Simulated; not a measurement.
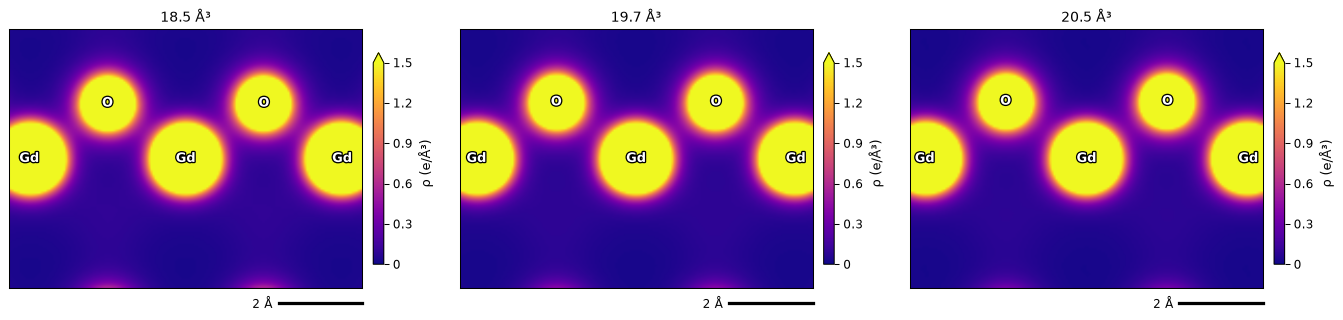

GdO. The valence electron density of cells scaled evenly to different volumes (given per atom above each panel), on the (11̄0) plane of each (indices in the axes of the cell below), at one length scale and on one colour scale.

A generated structure, not necessarily the stable one; built by placing these elements on a known structure type; spin-polarised.

Method: Kohn-Sham DFT of a periodic cell, PBE, built-in PAW.

Core electrons are frozen (PAW), and the valence fields are smoothed inside the atomic spheres.

The largest cell:

```
Gd O
1.0
     0.00000    2.73553    2.73553
     2.73553    0.00000    2.73553
     2.73553    2.73553    0.00000
Gd O
1 1
Direct
  0.00000 0.00000 0.00000
  0.25000 0.25000 0.25000
```

| volume (Å³/atom) | Gd–O contact in the plane (Å) | ρ at its midpoint (e/Å³) | pressure (GPa) | largest moment (μB) | 
| --- | --- | --- | --- | --- |
| 18.50 | 2.291 | 0.502 | 5.8 | 6.80 | 
| 19.29 | 2.323 | ? | ? | ? | 
| 19.68 | 2.338 | 0.450 | −0.6 | 6.83 | 
| 20.47 | 2.369 | 0.420 | −4.0 | 6.83 | 

**What values belong in the row with question marks?**

Over the known rows ln ρ falls by 2.29 per Å of Gd–O distance (a least-squares line), which gives 0.466 e/Å³ at 2.323 Å; the calculation gives 0.467 e/Å³. For the pressure, a straight line in volume between the neighbouring rows gives 1.5 GPa; the calculation gives 1.3. For the largest moment, a straight line in volume between the neighbouring rows gives 6.82 μB; the calculation gives 6.82.

Run times: 4 timed runs behind this (PBE single point; inputs of 2 atoms) took 6.9 to 8 s of wall time each, on one thread of Intel Xeon at 2.3 GHz. Launch command: `dft run input.yaml --threads 1 --pin off --max-ram 3584MiB --backend cpu --events-out ev --progress --plain --runs-dir out`. The hosts were shared, and the program was a development build.
